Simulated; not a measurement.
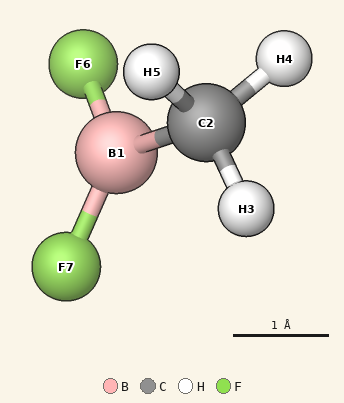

Fig. 1: The structure as given in the input (ball-and-stick view, seen at a tilt; atoms are numbered from 1 in the order of the input). Bond lengths as drawn: B–C 1.56 Å, B–F 1.33 Å and C–H 1.10 to 1.11 Å.

## Molecular dynamics, with input and output: CH₃BF₂ (part 1 of 3)

System: CH₃BF₂.
Method: RKS B3LYP-D4/def2-SVP.

It belongs to a series of runs on one base structure; here: dynamics from the start. Figures and captions count atoms from 1; the log counts them from 0 in places.

**The program's output**
```
Engine: dft, aarch64-unknown-linux-gnu
Functional definition: B3LYP
  parameter a0 = 0.2
  parameter ax = 0.72
  parameter ac = 0.81
  exchange = (1 - a0 - ax)*slater_x + ax*b88_x + a0*exact_x
  correlation = (1 - ac)*vwn_rpa_c + ac*lyp_c
772 factors; integrals over basis functions are off by at most 4.3e-4 eV
mean field evaluation 1: about -7188.8989 eV, gradient 5.2e1 eV
mean field evaluation 2: about -7187.0356 eV, gradient 6.0e1 eV
mean field evaluation 4: about -7194.3095 eV, gradient 1.8e0 eV
mean field evaluation 8: about -7194.3154 eV, gradient 3.3e-2 eV
mean field -7194.31535883 eV, -264.3862129549 hartree, gradient 2.8e-5 eV, S^2 0.000000; 0 other end points of the search recorded, 0 dependent functions left out
the calculation of the forces begins
reference -7194.31554950 eV, -264.3862199617 hartree; 16, 16 occupied and 55, 55 virtual orbitals, 772 factors
md step     0: t =     0.00 fs  T =   700.0 K  F+E_penalty+E_count = -7194.44634898 eV  E_kin = 0.452410 eV  conserved = -7193.99393898 eV  (23 SCF iters)
these checks for a lower state are left out or cut short: starts, cluster_reference, orbital_swaps, neighbouring_geometries, increment
772 factors; integrals over basis functions are off by at most 4.3e-4 eV
mean field evaluation 16: about -7194.3112 eV, gradient 1.8e-3 eV
mean field -7194.31126964 eV, -264.3860626800 hartree, gradient 4.7e-5 eV, S^2 0.000000; 0 other end points of the search recorded, 0 dependent functions left out
the calculation of the forces begins
reference -7194.31146016 eV, -264.3860696815 hartree; 16, 16 occupied and 55, 55 virtual orbitals, 772 factors
md step     1: t =     0.50 fs  T =   693.9 K  F+E_penalty+E_count = -7194.44235942 eV  E_kin = 0.448466 eV  conserved = -7193.99389297 eV  (24 SCF iters, 3 dispersion substeps)
[... from here on the SCF iterations and repeated set-up lines of each step are left out, up to the last step ...]
md step     2: t =     1.00 fs  T =   676.6 K  F+E_penalty+E_count = -7194.43108672 eV  E_kin = 0.437307 eV  conserved = -7193.99378003 eV  (24 SCF iters, 3 dispersion substeps)
md step     3: t =     1.50 fs  T =   650.9 K  F+E_penalty+E_count = -7194.41428639 eV  E_kin = 0.420651 eV  conserved = -7193.99363559 eV  (24 SCF iters, 3 dispersion substeps)
md step     4: t =     2.00 fs  T =   620.0 K  F+E_penalty+E_count = -7194.39421750 eV  E_kin = 0.400716 eV  conserved = -7193.99350154 eV  (24 SCF iters, 3 dispersion substeps)
md step     5: t =     2.50 fs  T =   587.3 K  F+E_penalty+E_count = -7194.37298950 eV  E_kin = 0.379577 eV  conserved = -7193.99341264 eV  (24 SCF iters, 3 dispersion substeps)
md step     6: t =     3.00 fs  T =   554.9 K  F+E_penalty+E_count = -7194.35201643 eV  E_kin = 0.358630 eV  conserved = -7193.99338604 eV  (24 SCF iters, 3 dispersion substeps)
md step     7: t =     3.50 fs  T =   523.5 K  F+E_penalty+E_count = -7194.33174434 eV  E_kin = 0.338327 eV  conserved = -7193.99341722 eV  (24 SCF iters, 3 dispersion substeps)
md step     8: t =     4.00 fs  T =   492.4 K  F+E_penalty+E_count = -7194.31171770 eV  E_kin = 0.318235 eV  conserved = -7193.99348311 eV  (24 SCF iters, 3 dispersion substeps)
md step     9: t =     4.50 fs  T =   460.1 K  F+E_penalty+E_count = -7194.29093641 eV  E_kin = 0.297385 eV  conserved = -7193.99355108 eV  (24 SCF iters, 3 dispersion substeps)
md step    10: t =     5.00 fs  T =   425.2 K  F+E_penalty+E_count = -7194.26837037 eV  E_kin = 0.274782 eV  conserved = -7193.99358834 eV  (23 SCF iters, 3 dispersion substeps)
md step    11: t =     5.50 fs  T =   386.7 K  F+E_penalty+E_count = -7194.24347808 eV  E_kin = 0.249907 eV  conserved = -7193.99357066 eV  (24 SCF iters, 3 dispersion substeps)
md step    12: t =     6.00 fs  T =   345.2 K  F+E_penalty+E_count = -7194.21658737 eV  E_kin = 0.223098 eV  conserved = -7193.99348961 eV  (24 SCF iters, 3 dispersion substeps)
md step    13: t =     6.50 fs  T =   302.7 K  F+E_penalty+E_count = -7194.18901961 eV  E_kin = 0.195662 eV  conserved = -7193.99335808 eV  (25 SCF iters, 3 dispersion substeps)
md step    14: t =     7.00 fs  T =   262.5 K  F+E_penalty+E_count = -7194.16287464 eV  E_kin = 0.169664 eV  conserved = -7193.99321091 eV  (25 SCF iters, 3 dispersion substeps)
md step    15: t =     7.50 fs  T =   228.0 K  F+E_penalty+E_count = -7194.14047799 eV  E_kin = 0.147382 eV  conserved = -7193.99309589 eV  (25 SCF iters, 3 dispersion substeps)
md step    16: t =     8.00 fs  T =   202.0 K  F+E_penalty+E_count = -7194.12363763 eV  E_kin = 0.130583 eV  conserved = -7193.99305455 eV  (25 SCF iters, 3 dispersion substeps)
md step    17: t =     8.50 fs  T =   185.5 K  F+E_penalty+E_count = -7194.11300133 eV  E_kin = 0.119898 eV  conserved = -7193.99310316 eV  (25 SCF iters, 3 dispersion substeps)
md step    18: t =     9.00 fs  T =   177.3 K  F+E_penalty+E_count = -7194.10781540 eV  E_kin = 0.114593 eV  conserved = -7193.99322209 eV  (24 SCF iters, 3 dispersion substeps)
md step    19: t =     9.50 fs  T =   174.6 K  F+E_penalty+E_count = -7194.10623085 eV  E_kin = 0.112861 eV  conserved = -7193.99337022 eV  (25 SCF iters, 3 dispersion substeps)
md step    20: t =    10.00 fs  T =   174.1 K  F+E_penalty+E_count = -7194.10599353 eV  E_kin = 0.112508 eV  conserved = -7193.99348586 eV  (25 SCF iters, 3 dispersion substeps)
md step    21: t =    10.50 fs  T =   172.9 K  F+E_penalty+E_count = -7194.10527804 eV  E_kin = 0.111741 eV  conserved = -7193.99353691 eV  (24 SCF iters, 3 dispersion substeps)
md step    22: t =    11.00 fs  T =   169.8 K  F+E_penalty+E_count = -7194.10325033 eV  E_kin = 0.109738 eV  conserved = -7193.99351244 eV  (24 SCF iters, 3 dispersion substeps)
md step    23: t =    11.50 fs  T =   165.3 K  F+E_penalty+E_count = -7194.10025674 eV  E_kin = 0.106830 eV  conserved = -7193.99342698 eV  (24 SCF iters, 3 dispersion substeps)
md step    24: t =    12.00 fs  T =   161.4 K  F+E_penalty+E_count = -7194.09760532 eV  E_kin = 0.104292 eV  conserved = -7193.99331322 eV  (24 SCF iters, 3 dispersion substeps)
md step    25: t =    12.50 fs  T =   160.7 K  F+E_penalty+E_count = -7194.09705681 eV  E_kin = 0.103846 eV  conserved = -7193.99321096 eV  (24 SCF iters, 3 dispersion substeps)
md step    26: t =    13.00 fs  T =   165.6 K  F+E_penalty+E_count = -7194.10020010 eV  E_kin = 0.107045 eV  conserved = -7193.99315499 eV  (25 SCF iters, 3 dispersion substeps)
md step    27: t =    13.50 fs  T =   177.5 K  F+E_penalty+E_count = -7194.10790532 eV  E_kin = 0.114741 eV  conserved = -7193.99316437 eV  (25 SCF iters, 3 dispersion substeps)
md step    28: t =    14.00 fs  T =   196.2 K  F+E_penalty+E_count = -7194.12002110 eV  E_kin = 0.126784 eV  conserved = -7193.99323758 eV  (25 SCF iters, 3 dispersion substeps)
md step    29: t =    14.50 fs  T =   219.8 K  F+E_penalty+E_count = -7194.13540030 eV  E_kin = 0.142047 eV  conserved = -7193.99335296 eV  (25 SCF iters, 3 dispersion substeps)
md step    30: t =    15.00 fs  T =   245.6 K  F+E_penalty+E_count = -7194.15223517 eV  E_kin = 0.158758 eV  conserved = -7193.99347711 eV  (25 SCF iters, 3 dispersion substeps)
md step    31: t =    15.50 fs  T =   270.8 K  F+E_penalty+E_count = -7194.16858143 eV  E_kin = 0.175007 eV  conserved = -7193.99357484 eV  (25 SCF iters, 3 dispersion substeps)
md step    32: t =    16.00 fs  T =   292.9 K  F+E_penalty+E_count = -7194.18291191 eV  E_kin = 0.189293 eV  conserved = -7193.99361923 eV  (24 SCF iters, 3 dispersion substeps)
md step    33: t =    16.50 fs  T =   310.9 K  F+E_penalty+E_count = -7194.19454311 eV  E_kin = 0.200945 eV  conserved = -7193.99359831 eV  (24 SCF iters, 3 dispersion substeps)
md step    34: t =    17.00 fs  T =   325.4 K  F+E_penalty+E_count = -7194.20381641 eV  E_kin = 0.210296 eV  conserved = -7193.99352055 eV  (24 SCF iters, 3 dispersion substeps)
md step    35: t =    17.50 fs  T =   338.1 K  F+E_penalty+E_count = -7194.21195671 eV  E_kin = 0.218542 eV  conserved = -7193.99341497 eV  (24 SCF iters, 3 dispersion substeps)
md step    36: t =    18.00 fs  T =   351.7 K  F+E_penalty+E_count = -7194.22060634 eV  E_kin = 0.227288 eV  conserved = -7193.99331872 eV  (24 SCF iters, 3 dispersion substeps)
md step    37: t =    18.50 fs  T =   368.1 K  F+E_penalty+E_count = -7194.23118316 eV  E_kin = 0.237901 eV  conserved = -7193.99328260 eV  (24 SCF iters, 3 dispersion substeps)
md step    38: t =    19.00 fs  T =   388.2 K  F+E_penalty+E_count = -7194.24422160 eV  E_kin = 0.250899 eV  conserved = -7193.99332309 eV  (24 SCF iters, 3 dispersion substeps)
md step    39: t =    19.50 fs  T =   411.0 K  F+E_penalty+E_count = -7194.25906563 eV  E_kin = 0.265634 eV  conserved = -7193.99343174 eV  (24 SCF iters, 3 dispersion substeps)
md step    40: t =    20.00 fs  T =   433.9 K  F+E_penalty+E_count = -7194.27399470 eV  E_kin = 0.280421 eV  conserved = -7193.99357383 eV  (24 SCF iters, 3 dispersion substeps)
md step    41: t =    20.50 fs  T =   453.4 K  F+E_penalty+E_count = -7194.28675986 eV  E_kin = 0.293056 eV  conserved = -7193.99370357 eV  (24 SCF iters, 3 dispersion substeps)
md step    42: t =    21.00 fs  T =   466.5 K  F+E_penalty+E_count = -7194.29529711 eV  E_kin = 0.301516 eV  conserved = -7193.99378152 eV  (24 SCF iters, 3 dispersion substeps)
md step    43: t =    21.50 fs  T =   471.2 K  F+E_penalty+E_count = -7194.29834767 eV  E_kin = 0.304561 eV  conserved = -7193.99378658 eV  (24 SCF iters, 3 dispersion substeps)
md step    44: t =    22.00 fs  T =   467.4 K  F+E_penalty+E_count = -7194.29579558 eV  E_kin = 0.302075 eV  conserved = -7193.99372023 eV  (23 SCF iters, 3 dispersion substeps)
md step    45: t =    22.50 fs  T =   456.5 K  F+E_penalty+E_count = -7194.28865430 eV  E_kin = 0.295051 eV  conserved = -7193.99360317 eV  (24 SCF iters, 3 dispersion substeps)
md step    46: t =    23.00 fs  T =   441.4 K  F+E_penalty+E_count = -7194.27873928 eV  E_kin = 0.285269 eV  conserved = -7193.99346995 eV  (24 SCF iters, 3 dispersion substeps)
md step    47: t =    23.50 fs  T =   425.1 K  F+E_penalty+E_count = -7194.26812477 eV  E_kin = 0.274766 eV  conserved = -7193.99335878 eV  (24 SCF iters, 3 dispersion substeps)
md step    48: t =    24.00 fs  T =   410.4 K  F+E_penalty+E_count = -7194.25854053 eV  E_kin = 0.265240 eV  conserved = -7193.99330050 eV  (24 SCF iters, 3 dispersion substeps)
md step    49: t =    24.50 fs  T =   398.5 K  F+E_penalty+E_count = -7194.25088747 eV  E_kin = 0.257579 eV  conserved = -7193.99330853 eV  (23 SCF iters, 3 dispersion substeps)
md step    50: t =    25.00 fs  T =   389.4 K  F+E_penalty+E_count = -7194.24502856 eV  E_kin = 0.251654 eV  conserved = -7193.99337407 eV  (24 SCF iters, 3 dispersion substeps)
md step    51: t =    25.50 fs  T =   381.3 K  F+E_penalty+E_count = -7194.23992346 eV  E_kin = 0.246453 eV  conserved = -7193.99347003 eV  (24 SCF iters, 3 dispersion substeps)
md step    52: t =    26.00 fs  T =   372.1 K  F+E_penalty+E_count = -7194.23405302 eV  E_kin = 0.240492 eV  conserved = -7193.99356071 eV  (24 SCF iters, 3 dispersion substeps)
md step    53: t =    26.50 fs  T =   359.5 K  F+E_penalty+E_count = -7194.22598768 eV  E_kin = 0.232376 eV  conserved = -7193.99361171 eV  (24 SCF iters, 3 dispersion substeps)
md step    54: t =    27.00 fs  T =   342.5 K  F+E_penalty+E_count = -7194.21492940 eV  E_kin = 0.221330 eV  conserved = -7193.99359986 eV  (24 SCF iters, 3 dispersion substeps)
md step    55: t =    27.50 fs  T =   321.1 K  F+E_penalty+E_count = -7194.20107424 eV  E_kin = 0.207554 eV  conserved = -7193.99352028 eV  (24 SCF iters, 3 dispersion substeps)
md step    56: t =    28.00 fs  T =   297.5 K  F+E_penalty+E_count = -7194.18568599 eV  E_kin = 0.192297 eV  conserved = -7193.99338935 eV  (24 SCF iters, 3 dispersion substeps)
md step    57: t =    28.50 fs  T =   274.8 K  F+E_penalty+E_count = -7194.17082883 eV  E_kin = 0.177585 eV  conserved = -7193.99324335 eV  (24 SCF iters, 3 dispersion substeps)
md step    58: t =    29.00 fs  T =   256.3 K  F+E_penalty+E_count = -7194.15879170 eV  E_kin = 0.165663 eV  conserved = -7193.99312873 eV  (22 SCF iters, 3 dispersion substeps)
md step    59: t =    29.50 fs  T =   244.9 K  F+E_penalty+E_count = -7194.15136366 eV  E_kin = 0.158279 eV  conserved = -7193.99308482 eV  (25 SCF iters, 3 dispersion substeps)
md step    60: t =    30.00 fs  T =   241.5 K  F+E_penalty+E_count = -7194.14922779 eV  E_kin = 0.156102 eV  conserved = -7193.99312624 eV  (22 SCF iters, 3 dispersion substeps)
md step    61: t =    30.50 fs  T =   245.2 K  F+E_penalty+E_count = -7194.15173747 eV  E_kin = 0.158502 eV  conserved = -7193.99323551 eV  (21 SCF iters, 3 dispersion substeps)
md step    62: t =    31.00 fs  T =   253.5 K  F+E_penalty+E_count = -7194.15718661 eV  E_kin = 0.163816 eV  conserved = -7193.99337059 eV  (23 SCF iters, 3 dispersion substeps)
md step    63: t =    31.50 fs  T =   263.0 K  F+E_penalty+E_count = -7194.16345874 eV  E_kin = 0.169976 eV  conserved = -7193.99348302 eV  (24 SCF iters, 3 dispersion substeps)
md step    64: t =    32.00 fs  T =   271.2 K  F+E_penalty+E_count = -7194.16878227 eV  E_kin = 0.175246 eV  conserved = -7193.99353606 eV  (24 SCF iters, 3 dispersion substeps)
md step    65: t =    32.50 fs  T =   276.6 K  F+E_penalty+E_count = -7194.17230873 eV  E_kin = 0.178793 eV  conserved = -7193.99351569 eV  (24 SCF iters, 3 dispersion substeps)
md step    66: t =    33.00 fs  T =   279.9 K  F+E_penalty+E_count = -7194.17433727 eV  E_kin = 0.180904 eV  conserved = -7193.99343354 eV  (24 SCF iters, 3 dispersion substeps)
md step    67: t =    33.50 fs  T =   282.9 K  F+E_penalty+E_count = -7194.17614218 eV  E_kin = 0.182821 eV  conserved = -7193.99332077 eV  (24 SCF iters, 3 dispersion substeps)
md step    68: t =    34.00 fs  T =   288.2 K  F+E_penalty+E_count = -7194.17948285 eV  E_kin = 0.186264 eV  conserved = -7193.99321877 eV  (24 SCF iters, 3 dispersion substeps)
md step    69: t =    34.50 fs  T =   298.3 K  F+E_penalty+E_count = -7194.18595546 eV  E_kin = 0.192790 eV  conserved = -7193.99316533 eV  (24 SCF iters, 3 dispersion substeps)
md step    70: t =    35.00 fs  T =   314.4 K  F+E_penalty+E_count = -7194.19640112 eV  E_kin = 0.203220 eV  conserved = -7193.99318135 eV  (24 SCF iters, 3 dispersion substeps)
md step    71: t =    35.50 fs  T =   336.2 K  F+E_penalty+E_count = -7194.21057340 eV  E_kin = 0.217309 eV  conserved = -7193.99326443 eV  (24 SCF iters, 3 dispersion substeps)
md step    72: t =    36.00 fs  T =   361.7 K  F+E_penalty+E_count = -7194.22717424 eV  E_kin = 0.233784 eV  conserved = -7193.99339023 eV  (24 SCF iters, 3 dispersion substeps)
md step    73: t =    36.50 fs  T =   387.9 K  F+E_penalty+E_count = -7194.24423148 eV  E_kin = 0.250709 eV  conserved = -7193.99352252 eV  (24 SCF iters, 3 dispersion substeps)
md step    74: t =    37.00 fs  T =   411.6 K  F+E_penalty+E_count = -7194.25966908 eV  E_kin = 0.266045 eV  conserved = -7193.99362443 eV  (24 SCF iters, 3 dispersion substeps)
md step    75: t =    37.50 fs  T =   430.5 K  F+E_penalty+E_count = -7194.27188506 eV  E_kin = 0.278215 eV  conserved = -7193.99366967 eV  (24 SCF iters, 3 dispersion substeps)
md step    76: t =    38.00 fs  T =   443.3 K  F+E_penalty+E_count = -7194.28017223 eV  E_kin = 0.286524 eV  conserved = -7193.99364800 eV  (24 SCF iters, 3 dispersion substeps)
md step    77: t =    38.50 fs  T =   450.7 K  F+E_penalty+E_count = -7194.28487938 eV  E_kin = 0.291311 eV  conserved = -7193.99356868 eV  (24 SCF iters, 3 dispersion substeps)
md step    78: t =    39.00 fs  T =   454.6 K  F+E_penalty+E_count = -7194.28726114 eV  E_kin = 0.293801 eV  conserved = -7193.99345982 eV  (24 SCF iters, 3 dispersion substeps)
md step    79: t =    39.50 fs  T =   457.5 K  F+E_penalty+E_count = -7194.28903236 eV  E_kin = 0.295670 eV  conserved = -7193.99336187 eV  (24 SCF iters, 3 dispersion substeps)
md step    80: t =    40.00 fs  T =   461.7 K  F+E_penalty+E_count = -7194.29173731 eV  E_kin = 0.298424 eV  conserved = -7193.99331351 eV  (24 SCF iters, 3 dispersion substeps)
md step    81: t =    40.50 fs  T =   468.5 K  F+E_penalty+E_count = -7194.29614806 eV  E_kin = 0.302812 eV  conserved = -7193.99333628 eV  (24 SCF iters, 3 dispersion substeps)
md step    82: t =    41.00 fs  T =   477.3 K  F+E_penalty+E_count = -7194.30193438 eV  E_kin = 0.308510 eV  conserved = -7193.99342420 eV  (24 SCF iters, 3 dispersion substeps)
md step    83: t =    41.50 fs  T =   486.2 K  F+E_penalty+E_count = -7194.30775723 eV  E_kin = 0.314211 eV  conserved = -7193.99354598 eV  (24 SCF iters, 3 dispersion substeps)
md step    84: t =    42.00 fs  T =   492.2 K  F+E_penalty+E_count = -7194.31174926 eV  E_kin = 0.318090 eV  conserved = -7193.99365891 eV  (24 SCF iters, 3 dispersion substeps)
md step    85: t =    42.50 fs  T =   492.7 K  F+E_penalty+E_count = -7194.31217627 eV  E_kin = 0.318451 eV  conserved = -7193.99372565 eV  (24 SCF iters, 3 dispersion substeps)
md step    86: t =    43.00 fs  T =   486.3 K  F+E_penalty+E_count = -7194.30802231 eV  E_kin = 0.314296 eV  conserved = -7193.99372611 eV  (24 SCF iters, 3 dispersion substeps)
md step    87: t =    43.50 fs  T =   472.9 K  F+E_penalty+E_count = -7194.29930905 eV  E_kin = 0.305647 eV  conserved = -7193.99366184 eV  (24 SCF iters, 3 dispersion substeps)
md step    88: t =    44.00 fs  T =   454.2 K  F+E_penalty+E_count = -7194.28707637 eV  E_kin = 0.293523 eV  conserved = -7193.99355369 eV  (24 SCF iters, 3 dispersion substeps)
md step    89: t =    44.50 fs  T =   432.6 K  F+E_penalty+E_count = -7194.27305583 eV  E_kin = 0.279620 eV  conserved = -7193.99343566 eV  (24 SCF iters, 3 dispersion substeps)
md step    90: t =    45.00 fs  T =   411.3 K  F+E_penalty+E_count = -7194.25913948 eV  E_kin = 0.265796 eV  conserved = -7193.99334376 eV  (24 SCF iters, 3 dispersion substeps)
md step    91: t =    45.50 fs  T =   392.2 K  F+E_penalty+E_count = -7194.24680493 eV  E_kin = 0.253498 eV  conserved = -7193.99330684 eV  (24 SCF iters, 3 dispersion substeps)
md step    92: t =    46.00 fs  T =   376.5 K  F+E_penalty+E_count = -7194.23666723 eV  E_kin = 0.243331 eV  conserved = -7193.99333575 eV  (24 SCF iters, 3 dispersion substeps)
md step    93: t =    46.50 fs  T =   363.4 K  F+E_penalty+E_count = -7194.22831025 eV  E_kin = 0.234890 eV  conserved = -7193.99342005 eV  (24 SCF iters, 3 dispersion substeps)
md step    94: t =    47.00 fs  T =   351.1 K  F+E_penalty+E_count = -7194.22045348 eV  E_kin = 0.226923 eV  conserved = -7193.99353072 eV  (24 SCF iters, 3 dispersion substeps)
md step    95: t =    47.50 fs  T =   337.0 K  F+E_penalty+E_count = -7194.21140263 eV  E_kin = 0.217772 eV  conserved = -7193.99363049 eV  (23 SCF iters, 3 dispersion substeps)
md step    96: t =    48.00 fs  T =   318.7 K  F+E_penalty+E_count = -7194.19963821 eV  E_kin = 0.205954 eV  conserved = -7193.99368422 eV  (24 SCF iters, 3 dispersion substeps)
md step    97: t =    48.50 fs  T =   295.1 K  F+E_penalty+E_count = -7194.18436939 eV  E_kin = 0.190701 eV  conserved = -7193.99366877 eV  (24 SCF iters, 3 dispersion substeps)
md step    98: t =    49.00 fs  T =   266.6 K  F+E_penalty+E_count = -7194.16589221 eV  E_kin = 0.172311 eV  conserved = -7193.99358103 eV  (24 SCF iters, 3 dispersion substeps)
md step    99: t =    49.50 fs  T =   235.5 K  F+E_penalty+E_count = -7194.14562995 eV  E_kin = 0.152189 eV  conserved = -7193.99344132 eV  (24 SCF iters, 3 dispersion substeps)
md step   100: t =    50.00 fs  T =   205.0 K  F+E_penalty+E_count = -7194.12580523 eV  E_kin = 0.132515 eV  conserved = -7193.99328996 eV  (24 SCF iters, 3 dispersion substeps)
md step   101: t =    50.50 fs  T =   178.9 K  F+E_penalty+E_count = -7194.10880745 eV  E_kin = 0.115633 eV  conserved = -7193.99317430 eV  (24 SCF iters, 3 dispersion substeps)
md step   102: t =    51.00 fs  T =   159.9 K  F+E_penalty+E_count = -7194.09646085 eV  E_kin = 0.103331 eV  conserved = -7193.99312948 eV  (25 SCF iters, 3 dispersion substeps)
md step   103: t =    51.50 fs  T =   149.0 K  F+E_penalty+E_count = -7194.08948473 eV  E_kin = 0.096322 eV  conserved = -7193.99316311 eV  (25 SCF iters, 3 dispersion substeps)
md step   104: t =    52.00 fs  T =   145.6 K  F+E_penalty+E_count = -7194.08737841 eV  E_kin = 0.094126 eV  conserved = -7193.99325247 eV  (25 SCF iters, 3 dispersion substeps)
md step   105: t =    52.50 fs  T =   147.6 K  F+E_penalty+E_count = -7194.08876906 eV  E_kin = 0.095412 eV  conserved = -7193.99335669 eV  (25 SCF iters, 3 dispersion substeps)
```

Timing: the B3LYP-D4/def2-SVP dynamics run behind this (7 atoms in its input) took 7.3 min of wall time on one thread of Arm Neoverse V1, with a peak memory of 0.12 GiB. Command: `dft run input.yaml --threads 1 --pin off --max-ram 2048MiB --backend cpu --events-out ev --progress --plain --runs-dir out`. The host was shared with other jobs. The program was a development build.
